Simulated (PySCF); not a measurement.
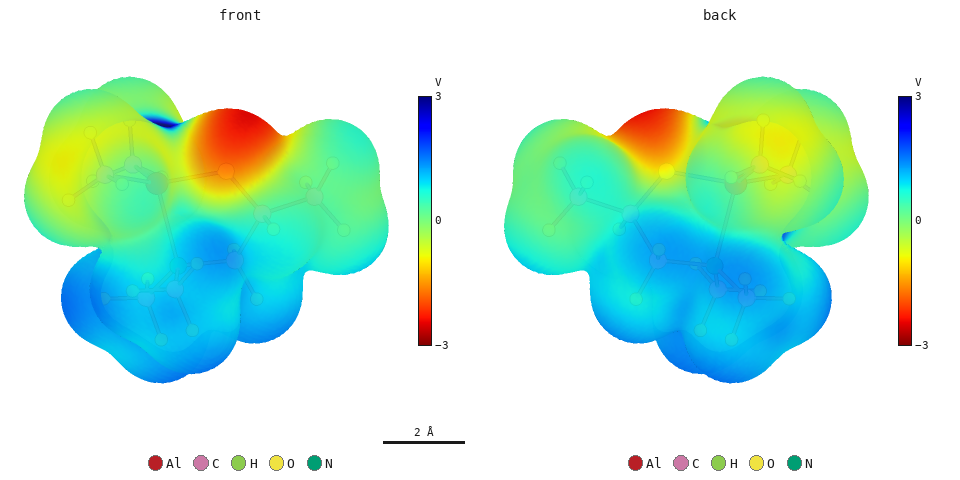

Figure 1: C₇H₁₈AlNO. The molecular electrostatic potential painted on the density surface at 0.004 e/bohr³, seen from the front and from behind; red is negative and blue positive.

Geometry: PBE0-D3(BJ)/def2-SVP.

Level of theory: PySCF, PBE0/pcSseg-1 Al:pcSseg-2, SCF density, gas phase, non-relativistic.

```xyz
28

Al    1.0581    0.6171    0.5417
C     0.7320    0.6823    2.4856
H    -0.3381    0.6884    2.7560
H     1.1558    1.6166    2.8949
H     1.2142   -0.1414    3.0404
C     2.8974    0.2924   -0.0825
H     3.0016    0.3237   -1.1797
H     3.2919   -0.6803    0.2622
H     3.5826    1.0578    0.3213
O     0.0349    1.6793   -0.4441
C    -1.0943    1.1424   -1.0340
C    -2.2903    2.0712   -0.9104
C    -1.3947   -0.2191   -0.3870
N    -0.1347   -0.9578   -0.1746
C    -0.3064   -2.0600    0.7698
C     0.4167   -1.4469   -1.4411
H    -0.9196    0.9745   -2.1216
H    -2.0448    3.0420   -1.3632
H    -3.1805    1.6641   -1.4161
H    -2.5295    2.2444    0.1506
H    -1.8364   -0.0449    0.6076
H    -2.1084   -0.8250   -0.9767
H    -1.0094   -2.8169    0.3780
H    -0.6874   -1.6735    1.7239
H     0.6639   -2.5429    0.9541
H     0.5987   -0.6049   -2.1208
H     1.3755   -1.9487   -1.2561
H    -0.2786   -2.1571   -1.9236
```

> Where is the surface potential most negative and most positive?

The most negative region (about −2.4 V) lies over O10, the most positive (about +2.5 V) over Al1. O10 is a likely acceptor of a hydrogen bond.

Cost: the PBE0/pcSseg-1 Al:pcSseg-2 NMR shielding run behind this (28 atoms in its input) took 78 s on 2 threads of Intel Xeon Platinum 8259CL, with a peak memory of 2.2 GiB. The host was shared with other jobs.
